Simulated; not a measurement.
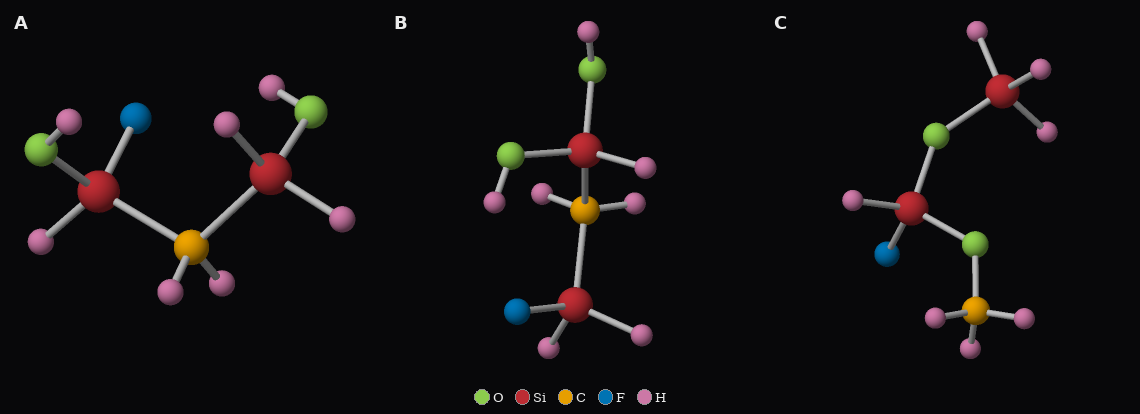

```sh
dft run in.yaml --threads 2 --pin off --events-out ev --progress --plain --max-ram 22528MiB --backend cuda --devices 0, --max-vram 18GiB
```

```yaml
crystal:
  periodic: [false, false, false]
  atoms:
    - {symbol: C, position_ang: [-0.661366, 2.114377, 0.970438]}
    - {symbol: O, position_ang: [-0.136484, 0.863478, 0.578333]}
    - {symbol: Si, position_ang: [0.198172, 0.413939, -0.942637]}
    - {symbol: F, position_ang: [-1.108981, 0.570288, -1.837297]}
    - {symbol: O, position_ang: [0.651025, -1.128690, -0.915106]}
    - {symbol: Si, position_ang: [0.568261, -2.535756, -0.069763]}
    - {symbol: H, position_ang: [-0.033253, 2.940173, 0.619503]}
    - {symbol: H, position_ang: [-0.691615, 2.141651, 2.060191]}
    - {symbol: H, position_ang: [-1.675651, 2.253252, 0.585434]}
    - {symbol: H, position_ang: [1.238918, 1.246701, -1.566966]}
    - {symbol: H, position_ang: [-0.822613, -2.783396, 0.385823]}
    - {symbol: H, position_ang: [1.002225, -3.627339, -0.973711]}
    - {symbol: H, position_ang: [1.471362, -2.468688, 1.105757]}
basis:
  gaussian: {orbitals: def2-TZVPP}
hamiltonian: {xc: {name: B3LYP}, dispersion: d4}
output: {forces: true, orbitals: {seedname: orbitals}}
```

> Which picture belongs to the input above?

C. The file holds CH7FO2Si2, `CO[Si@H](F)O[SiH3]`.

Time and hardware: 3 timed runs behind this (inputs of 13 atoms) needed 4.1 to 36 s of wall time each, on one NVIDIA H100 GPU, with 2 threads of AMD EPYC 7R13. The hosts and some GPUs were shared, and the program was a development build.
